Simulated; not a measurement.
**BFH₅NSi···H₂O: density, localisation and related maps**

Input file:

```
crystal:
  periodic: [false, false, false]
  atoms:
    - { symbol: B, position_ang: [-0.004561, 0.458676, -0.342293] }
    - { symbol: O, position_ang: [-0.292493, -0.284266, 2.144262] }
    - { symbol: H, position_ang: [-1.249846, -0.084759, 2.132646] }
    - { symbol: F, position_ang: [1.084269, -0.321787, -0.539188] }
    - { symbol: "N", position_ang: [-1.253845, 0.023389, -0.841955] }
    - { symbol: H, position_ang: [-1.370578, -0.888853, -1.281255] }
    - { symbol: H, position_ang: [-2.102636, 0.579852, -0.807375] }
    - { symbol: Si, position_ang: [0.183829, 2.275321, 0.421354] }
    - { symbol: H, position_ang: [1.026772, 2.302621, 1.675238] }
    - { symbol: H, position_ang: [0.823034, 3.280309, -0.500348] }
    - { symbol: H, position_ang: [-1.151929, 2.853142, 0.823879] }
    - { symbol: H, position_ang: [0.118485, 0.561056, 2.462735] }
basis:
  gaussian: { orbitals: "6-31G*" }
hamiltonian:
  xc: pbe
relax:
  f_tol: 0.03
  max_steps: 50
output:
  orbitals: {}
```

Launched as:

```sh
dft run input.yaml --threads 2 --pin off --max-ram 3072MiB --backend cpu --events-out ev --progress --plain --runs-dir out
```

The fields are those of the run's last geometry, not of the input's.

The calculation used RKS PBE/6-31G* in the program.

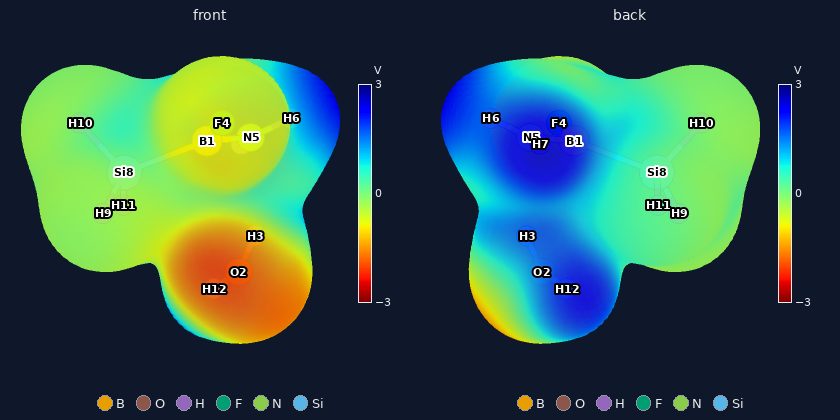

Figure 1. The electrostatic potential painted on the density surface at 0.002 e/bohr³, seen from the front and from behind; red is negative and blue positive.

Where is the surface potential most negative and most positive?

Answer. The most negative region (about −1.9 V) lies over O2, the most positive (about +2.4 V) over H7. O2 is a likely acceptor of a hydrogen bond.

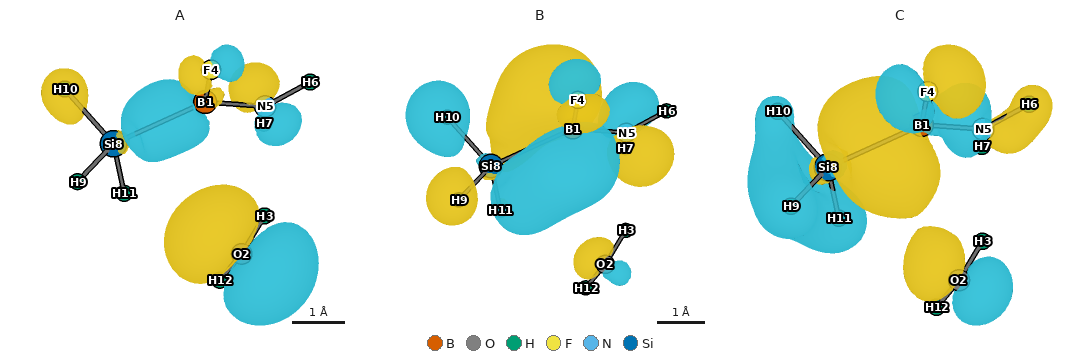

Figure 2. Three frontier orbitals at ±0.1 Å⁻³ᐟ² (yellow and cyan are the two phases), in no order.

Order the three orbitals by energy and name them.

Answer. C is the HOMO−1 (−6.93 eV). It lies mainly on Si8 (about 30 %), B1 (about 25 %), F4 (about 15 %), O2 (about 10 %) and N5 (about 5 %). A is the HOMO (−6.27 eV). By Hirshfeld shares it lies mainly on O2 (about 75 %); largely a lone pair of O2. B is the LUMO (−0.77 eV). Its weight (Hirshfeld) is mainly on B1 (about 40 %), Si8 (about 20 %), N5 (about 15 %) and F4 (about 10 %).

What is the HOMO–LUMO gap?

Answer. 5.50 eV between the orbital energies.

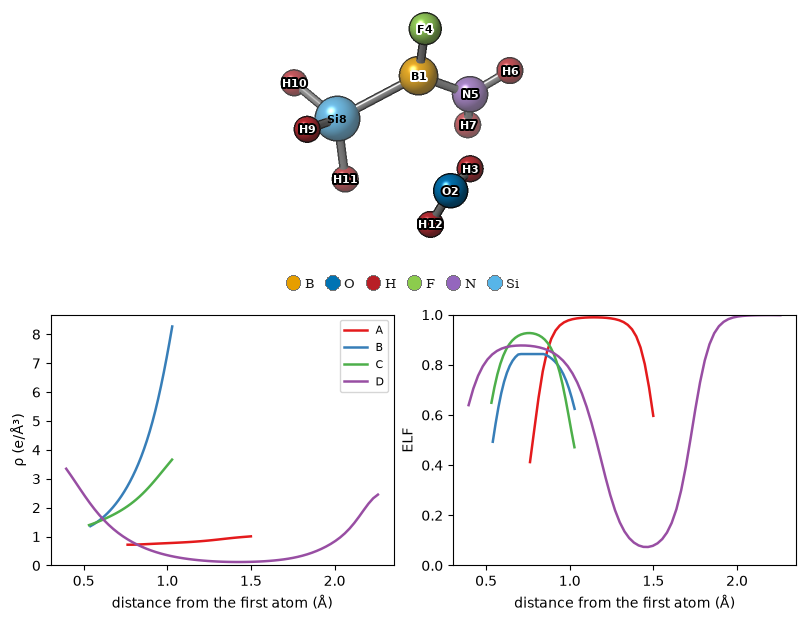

Figure 3. Electron density and electron localisation function along straight lines between neighbouring atoms. The curves leave out the atomic cores. The structure is drawn too.

Which curve belongs to which contact (B–F, B–N, N–H and Si–B)? The first atom named is at distance zero.

Answer. Curve A: Si–B (2.03 Å): ρ at the midpoint is about 0.78 e/Å³; the ELF peaks at about 1 between the atoms, as expected for a shared electron pair. Curve B: B–F (1.35 Å): ρ is about 2 e/Å³ halfway; the ELF peaks at about 0.85 between the atoms, as expected for a polar covalent bond. Curve C: B–N (1.42 Å): the density is about 1.9 e/Å³ at the midpoint; the ELF peaks at about 0.95 between the atoms; a polar covalent bond. Curve D: N5···H3 (2.26 Å): the density falls to about 0.12 e/Å³ on the way; the ELF dips to about 0.05 between them (by its geometry a hydrogen bond between the two molecules, with no shared pair).

Run time: the PBE/6-31G* relaxation behind this (12 atoms in its input) needed 42 s of wall time on 2 threads of AMD EPYC 9B14 (Zen 4), with a peak memory of 0.19 GiB. The host was shared, and the program was a development build.
